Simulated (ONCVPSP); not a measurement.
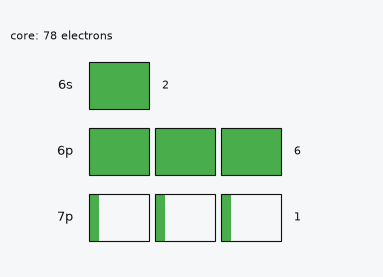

Fig. 1: The valence shells of the reference configuration: a box for each of the 2l + 1 orbitals, shaded by the share of the shell that is filled, with the electron count at the right.

**Pseudopotential generation for Fr**

Francium (Fr, Z = 87), core [Xe] 4f14 5d10, reference valence 6s2 6p6 7p1, valence charge 9. Computed at this level: ONCV potential, PBEsol, scalar-relativistic, made with ONCVPSP 4.0.1.

### Input
```
# ATOM AND REFERENCE CONFIGURATION
# atsym  z   nc   nv     iexc    psfile
  Fr 87.00   13    3  -116133      upf
#
#   n    l    f
    1    0    2.00
    2    0    2.00
    2    1    6.00
    3    0    2.00
    3    1    6.00
    3    2   10.00
    4    0    2.00
    4    1    6.00
    4    2   10.00
    4    3   14.00
    5    0    2.00
    5    1    6.00
    5    2   10.00
    6    0    2.00
    6    1    6.00
    7    1    1.00
#
# PSEUDOPOTENTIAL AND OPTIMIZATION
# lmax
    2
#
#   l,   rc,      ep,       ncon, nbas, qcut
    0    2.05    0.00    4    9    4.00
    1    3.95    0.00    3    6    3.00
    2    3.30    0.03    4    8    3.10
#
# LOCAL POTENTIAL
# lloc, lpopt,  rc(5),   dvloc0
    4    4    1.45    0.00
#
# VANDERBILT-KLEINMAN-BYLANDER PROJECTORs
# l, nproj, debl
    0    2    2.60
    1    2    2.10
    2    2    0.40
#
# MODEL CORE CHARGE
# icmod, fcfact, rcfact
    2    0.25    0.80
#
# LOG DERIVATIVE ANALYSIS
# epsh1, epsh2, depsh
   -3.00    5.00    0.02
#
# OUTPUT GRID
# rlmax, drl
    6.00    0.01
#
# TEST CONFIGURATIONS
# ncnf
    4
# nvcnf
#   n    l    f
    4
    6    0    2.00
    6    1    6.00
    7    1    0.00
    7    0    1.00
#
    3
    6    0    2.00
    6    1    6.00
    7    1    0.00
#
    4
    6    0    2.00
    6    1    6.00
    7    1    0.00
    7    0    0.50
#
    4
    6    0    2.00
    6    1    5.00
    7    1    0.00
    7    0    1.00
#
```

Run as:
```bash
oncvpsp.x < Fr.dat > Fr.out
```

### The program's output (extracts)
```
ONCVPSP  (Optimized Norm-Conservinng Vanderbilt PSeudopotential)
scalar-relativistic version 4.0.1

#   n    l    f        energy (Ha)
    1    0    2.00    -3.7259487E+03
    2    0    2.00    -6.8166897E+02
    2    1    6.00    -5.7602712E+02
    3    0    2.00    -1.6818297E+02
    3    1    6.00    -1.3842600E+02
    3    2   10.00    -1.1043513E+02
    4    0    2.00    -4.0718404E+01
    4    1    6.00    -3.0982914E+01
    4    2   10.00    -2.0458385E+01
    4    3   14.00    -9.0309276E+00
    5    0    2.00    -8.2064482E+00
    5    1    6.00    -5.3294275E+00
    5    2   10.00    -2.1729683E+00
    6    0    2.00    -1.1042947E+00
    6    1    6.00    -5.0375069E-01
    7    1    1.00    -4.6198976E-02

Reference configufation results
  iterations    27
  all-electron total energy (Ha)   -2.42523614D+04

Begin loop to  construct optimized pseudo wave functions
and semi-local pseudopoentials for all angular momenta

   Wellstate for l =  0  n =  8
     eigenvalue =   1.4957
     asymptotic potential =   1.9957
     half-point radius =  4.0675

Calculating optimized projector #   1

 for l=   0

    Fraction of norm inside rc  0.729169
    Optimizing pswf for qcut=   4.01 a_B^-1,  ecut=   8.02 Ha
    Residual kinetic energy error=  1.37D-03 Ha

    Energy error per electron        Cutoff
         Ha          eV             Ha
         0.01000     0.27211        6.16
         0.00100     0.02721        9.46
         0.00010     0.00272       49.98
         0.00001     0.00027       59.49

Calculating optimized projector #   2

 for l=   0

    Fraction of norm inside rc  0.093383
    Optimizing pswf for qcut=   4.01 a_B^-1,  ecut=   8.02 Ha
    Residual kinetic energy error=  3.31D-03 Ha

    Energy error per electron        Cutoff
         Ha          eV             Ha
         0.01000     0.27211        6.98
         0.00100     0.02721       12.72
         0.00010     0.00272       39.15
         0.00001     0.00027       67.01

Calculating optimized projector #   1

 for l=   1

    Fraction of norm inside rc  0.968464
    Optimizing pswf for qcut=   3.00 a_B^-1,  ecut=   4.49 Ha
    Residual kinetic energy error=  2.78D-06 Ha

    Energy error per electron        Cutoff
         Ha          eV             Ha
         0.01000     0.27211        2.25
         0.00100     0.02721        3.08
         0.00010     0.00272        3.61
         0.00001     0.00027        4.17

Calculating optimized projector #   2

 for l=   1

    Fraction of norm inside rc  0.037882
    Optimizing pswf for qcut=   3.00 a_B^-1,  ecut=   4.49 Ha
    Residual kinetic energy error=  1.61D-06 Ha

    Energy error per electron        Cutoff
         Ha          eV             Ha
         0.01000     0.27211        1.23
         0.00100     0.02721        2.19
         0.00010     0.00272        2.95
         0.00001     0.00027        3.77

WARNING wellstate: moderately localized bound state found for n= 6 l=  2
WARNING scattering state with energy  0.05000000
WARNING will be used for the first projector

   Wellstate for l =  2  n =  7
     eigenvalue =   0.0500
     asymptotic potential =   0.5500
     half-point radius = 21.1172

   Wellstate for l =  2  n =  7
     eigenvalue =   0.4500
     asymptotic potential =   0.9500
     half-point radius =  6.3791

Calculating optimized projector #   1

 for l=   2

    Fraction of norm inside rc  0.156170
    Optimizing pswf for qcut=   3.11 a_B^-1,  ecut=   4.82 Ha
    Residual kinetic energy error=  1.64D-06 Ha

    Energy error per electron        Cutoff
         Ha          eV             Ha
         0.01000     0.27211        1.53
         0.00100     0.02721        2.44
         0.00010     0.00272        3.31
         0.00001     0.00027        4.01

Calculating optimized projector #   2

 for l=   2

    Fraction of norm inside rc  0.278968
    Optimizing pswf for qcut=   3.11 a_B^-1,  ecut=   4.82 Ha
    Residual kinetic energy error=  8.65D-06 Ha

    Energy error per electron        Cutoff
         Ha          eV             Ha
         0.01000     0.27211        2.30
         0.00100     0.02721        3.22
         0.00010     0.00272        3.88
         0.00001     0.00027        5.17

Construct Vanderbilt / Kleinmman-Bylander projectors

B matrix Hermiticity error, ll=   0
   1   2   -2.9357E-04

  Orthonormal projector coefficients  8.4413E+00  1.5063E+00

B matrix Hermiticity error, ll=   1
   1   2    1.1379E-05

  Orthonormal projector coefficients  4.2307E+00  3.8651E-01

B matrix Hermiticity error, ll=   2
   1   2   -1.1223E-05

  Orthonormal projector coefficients  2.7376E+00  1.7929E-01

Model core correction analysis
  based on d2Exc/dn_idn_j

d2excae - all-electron derivatives

   -2.172968D-02   -1.708551D-02   -5.432991D-04
   -1.708544D-02   -1.934594D-02   -8.686940D-04
   -5.431988D-04   -8.683288D-04   -2.697570D-02

d2excps - pseudofunction derivatives with no core correction

   -3.318140D-02   -2.335649D-02   -8.118866D-04
   -2.335788D-02   -2.167250D-02   -9.853108D-04
   -8.118600D-04   -9.849512D-04   -2.698054D-02

rms 2nd derivative error    4.892115E-03

amplitude prefactor, scale prefactor
    8.7929    1.1873

d2excps - pseudofunction derivatives with core correction

   -2.244347D-02   -1.747827D-02   -5.476906D-04
   -1.747832D-02   -1.860350D-02   -8.393523D-04
   -5.475893D-04   -8.389652D-04   -2.697542D-02

rms 2nd derivative error    3.903111E-04

Pseudoatom total energy  -19.541768

Diagnostic tests using Vanderbilt-Kleinman-Bylander pseudopotentials
  1 or more projectors used as specified by nproj input data

   l    rcore       rmatch      e in        delta e   norm test  slope test

   0   2.0603146   2.1228702  -1.1042947  -0.0000042   1.0000747   1.0000833
   0   2.0603146   2.1228702   1.4957053   0.0000394   0.9997830   0.9997830

   1   3.9546990   4.0747722  -0.5037507  -0.0000018   1.0000388   1.0000347
   1   3.9546990   4.0747722  -0.0461990   0.0000003   1.0000161   1.0000023

   2   3.3050194   3.4053669   0.0500000   0.0000005   1.0000448   1.0000448
   2   3.3050194   3.4053669   0.4500000   0.0000001   1.0000958   1.0000958

 Testing for bound ghosts
   n   l    E NL Schr. Eq   E Basis Diag.   E Cutoff

   1   0       -1.104299       -1.104275     82.19

   2   1       -0.503753       -0.503526     10.04
   3   1       -0.046199       -0.032208     10.04

   3   2       -0.036280       -0.023992     31.49

 Testing for highly-localized positive-energy ghosts
       l    <radius>/rc     E Basis Diag.   E Cutoff

       0        0.217716        1.262998     82.19  WARNING - GHOST(+)

       1        0.983267        1.860126     10.04  WARNING - GHOST(+)

Test configuration 0

   n   l     f        eae           eps        diff
   1   0  2.0000-3725.94870823
   2   0  2.0000 -681.66897305
   2   1  6.0000 -576.02711869
   3   0  2.0000 -168.18297198
   3   1  6.0000 -138.42600092
   3   2 10.0000 -110.43513146
   4   0  2.0000  -40.71840415
   4   1  6.0000  -30.98291355
   4   2 10.0000  -20.45838510
   4   3 14.0000   -9.03092764
   5   0  2.0000   -8.20644821
   5   1  6.0000   -5.32942748
   5   2 10.0000   -2.17296827
   6   0  2.0000   -1.10429466   -1.10429886   -4.20D-06
   6   1  6.0000   -0.50375069   -0.50375253   -1.84D-06
   7   1  1.0000   -0.04619898   -0.04619869    2.90D-07

    Total energies and differences
      AE_ref= -2.42523614D+04  AE_tst= -2.42523614D+04  dif=  0.00D+00
      PS_ref= -1.95417676D+01  PS_tst= -1.95417676D+01  dif=  1.07D-14
      PSP excitation error= -1.07D-14

Test configuration 1

   n   l     f        eae           eps        diff
   1   0  2.0000-3725.89292583
   2   0  2.0000 -681.61315925
   2   1  6.0000 -575.97132875
   3   0  2.0000 -168.12708931
   3   1  6.0000 -138.37012183
   3   2 10.0000 -110.37925153
   4   0  2.0000  -40.66251118
   4   1  6.0000  -30.92702658
   4   2 10.0000  -20.40250219
   4   3 14.0000   -8.97504346
   5   0  2.0000   -8.15062782
   5   1  6.0000   -5.27366543
   5   2 10.0000   -2.11730889
   6   0  2.0000   -1.04856500   -1.04865556   -9.06D-05
   6   1  6.0000   -0.44997080   -0.45005007   -7.93D-05
   7   0  1.0000   -0.07974543   -0.07974665   -1.22D-06

    Total energies and differences
      AE_ref= -2.42523614D+04  AE_tst= -2.42524199D+04  dif= -5.85D-02
      PS_ref= -1.95417676D+01  PS_tst= -1.96003283D+01  dif= -5.86D-02
      PSP excitation error=  2.97D-05

Test configuration 2

   n   l     f        eae           eps        diff
   1   0  2.0000-3726.08800031
   2   0  2.0000 -681.80819298
   2   1  6.0000 -576.16634395
   3   0  2.0000 -168.32215060
   3   1  6.0000 -138.56517940
   3   2 10.0000 -110.57431086
   4   0  2.0000  -40.85754523
   4   1  6.0000  -31.12204959
   4   2 10.0000  -20.59751623
   4   3 14.0000   -9.17005460
   5   0  2.0000   -8.34547495
   5   1  6.0000   -5.46841937
   5   2 10.0000   -2.31187002
   6   0  2.0000   -1.24264738   -1.24271208   -6.47D-05
   6   1  6.0000   -0.64120160   -0.64124912   -4.75D-05

    Total energies and differences
      AE_ref= -2.42523614D+04  AE_tst= -2.42522740D+04  dif=  8.74D-02
      PS_ref= -1.95417676D+01  PS_tst= -1.94543486D+01  dif=  8.74D-02
      PSP excitation error= -1.75D-05

Test configuration 3

   n   l     f        eae           eps        diff
   1   0  2.0000-3725.98442620
   2   0  2.0000 -681.70464425
   2   1  6.0000 -576.06280693
   3   0  2.0000 -168.21858461
   3   1  6.0000 -138.46161576
   3   2 10.0000 -110.47074608
   4   0  2.0000  -40.75399664
   4   1  6.0000  -31.01850798
   4   2 10.0000  -20.49398029
   4   3 14.0000   -9.06652049
   5   0  2.0000   -8.24204451
   5   1  6.0000   -5.36504755
   5   2 10.0000   -2.20861867
   6   0  2.0000   -1.13973534   -1.13980822   -7.29D-05
   6   1  6.0000   -0.54016417   -0.54022674   -6.26D-05
   7   0  0.5000   -0.14481288   -0.14484267   -2.98D-05

    Total energies and differences
      AE_ref= -2.42523614D+04  AE_tst= -2.42523640D+04  dif= -2.64D-03
      PS_ref= -1.95417676D+01  PS_tst= -1.95444303D+01  dif= -2.66D-03
      PSP excitation error=  1.96D-05

Test configuration 4

   n   l     f        eae           eps        diff
   1   0  2.0000-3726.25494372
   2   0  2.0000 -681.97344776
   2   1  6.0000 -576.33176611
   3   0  2.0000 -168.48647165
   3   1  6.0000 -138.72950872
   3   2 10.0000 -110.73863590
   4   0  2.0000  -41.02115835
   4   1  6.0000  -31.28558108
   4   2 10.0000  -20.76095613
   4   3 14.0000   -9.33340552
   5   0  2.0000   -8.50693992
   5   1  6.0000   -5.62932428
   5   2 10.0000   -2.47075471
   6   0  2.0000   -1.38021893   -1.38173855   -1.52D-03
   6   1  5.0000   -0.75768079   -0.75931627   -1.64D-03
   7   0  1.0000   -0.27470617   -0.27468224    2.39D-05

    Total energies and differences
      AE_ref= -2.42523614D+04  AE_tst= -2.42518202D+04  dif=  5.41D-01
      PS_ref= -1.95417676D+01  PS_tst= -1.89994855D+01  dif=  5.42D-01
      PSP excitation error= -1.09D-03
```

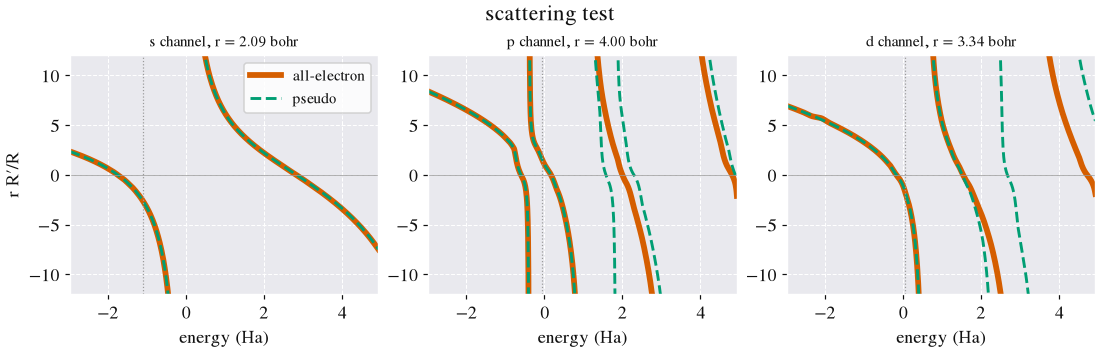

Fig. 2: Logarithmic derivatives r R′/R at the test radius against energy, all-electron atom (solid) and pseudo-atom (dashed). Here R(r) is the radial function. The dotted line marks the reference energy of the channel. Not drawn: f: not judged.

- Zeros of the logarithmic derivative: s: all-electron -1.8 and 2.8 Ha, pseudo -1.8 and 2.8 Ha; p: all-electron -0.6, 0.2, 2.0 and 4.8 Ha, pseudo -0.6, 0.2, 1.6, 2.3 and 4.9 Ha; d: all-electron -0.2, 1.5 and 4.7 Ha, pseudo -0.2, 1.5 and 2.7 Ha.
- Poles, where the radial function vanishes at the test radius: s: all-electron at -0.0 Ha, pseudo at -0.1 Ha; p: all-electron at -0.5, 1.1 and 3.4 Ha, pseudo at -0.5, 1.0, 1.8 and 3.6 Ha; d: all-electron at 0.6 and 3.1 Ha, pseudo at 0.6, 2.4 and 3.8 Ha.

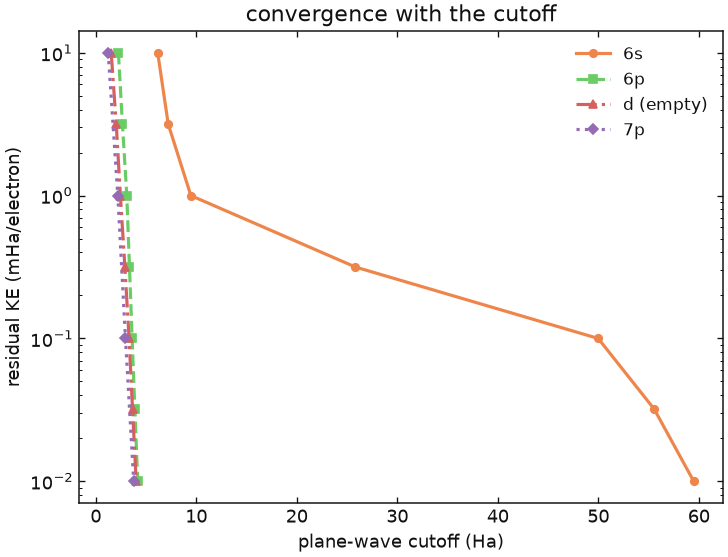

Fig. 3: Residual kinetic energy of the pseudo-waves (the first of each channel, and further valence shells) beyond the plane-wave cutoff, as the generator prints it.

- Cutoffs for the occupied states: 9.5 Ha for 1 mHa and 50 Ha for 0.1 mHa per electron. The first is set by 6s.
- Cutoffs for 1 mHa per electron: 6s: 9.5 Ha; 6p: 3.1 Ha; d (empty): 2.4 Ha; 7p: 2.2 Ha.
- Hardest wave at 1 mHa per electron: 6s, with rc = 2.05 bohr and qcut = 4 1/bohr. The optimisation minimises, but can't always remove, the kinetic energy above qcut²/2 = 8.0 Ha, and a larger rc would as a rule soften the wave at some cost in transferability.

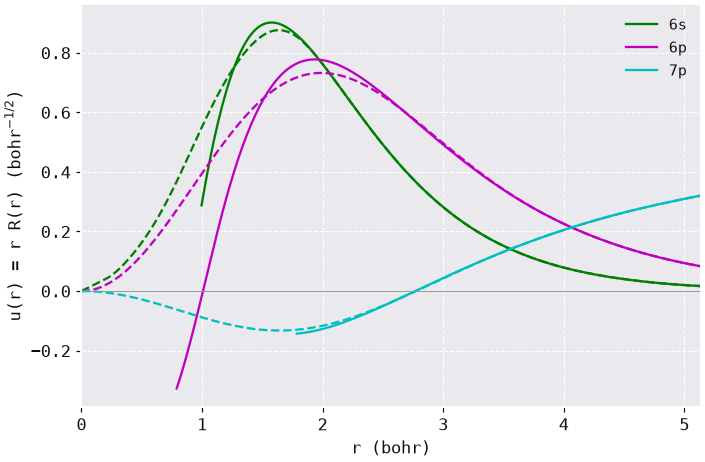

Fig. 4: All-electron valence functions (solid) with their pseudo partners (dashed). The innermost oscillations of some all-electron curves aren't drawn. Reference configuration 6s2 6p6 7p1.

- Matching radii: 6s at 2.05 bohr; 6p at 3.95 bohr; 7p at 3.95 bohr. The curves merge smoothly, so the plot gives these only roughly.
- Nodes of the pseudo-waves: 6s has no node; 6p has no node; 7p has a node at about 2.8 bohr. A node in 7p is expected, since a lower shell of the same l is also in the valence and the two must stay orthogonal.

### Summary

- outcome: generated, with a spurious state above the valence levels
- cutoffs needed: 9.5 Ha and 50 Ha (the cutoffs at which the residual kinetic energy of the hardest occupied pseudo-wave falls to 1 and 0.1 mHa per electron)
- ghost test: no bound ghost flagged; GHOST(+) flagged for s at 34.4 eV, p at 50.6 eV
- largest excitation error: -30 meV (all-electron minus pseudo) for 6s2 6p5 7s1 7p0, out of 4 test configurations
- rms error of d²Exc/dni dnj: 4.89 mHa without and 0.39 mHa with the model core
- clearest signs, in the scattering phases, of states that the all-electron atom lacks: p near 1.9 Ha
- range over which the phases arctan(r R′/R) at the test radius agree within 0.05 rad (a looser test near the poles than one of phase shifts): s: over the whole range computed; p: up to about 1.4 Ha; d: up to about 1.4 Ha; f: not judged, local potential alone
- hardware: 1 CPU thread, shared host
- wall time: 6.5 s

### Notes

The scattering phases show a p state near 1.9 Ha, 1.9 Ha above the channel's reference energy, that the all-electron atom lacks; it spoils states at that energy. Warnings of the program, in the generation or the tests: wellstate: moderately localized bound state found for n= 6 l= 2.
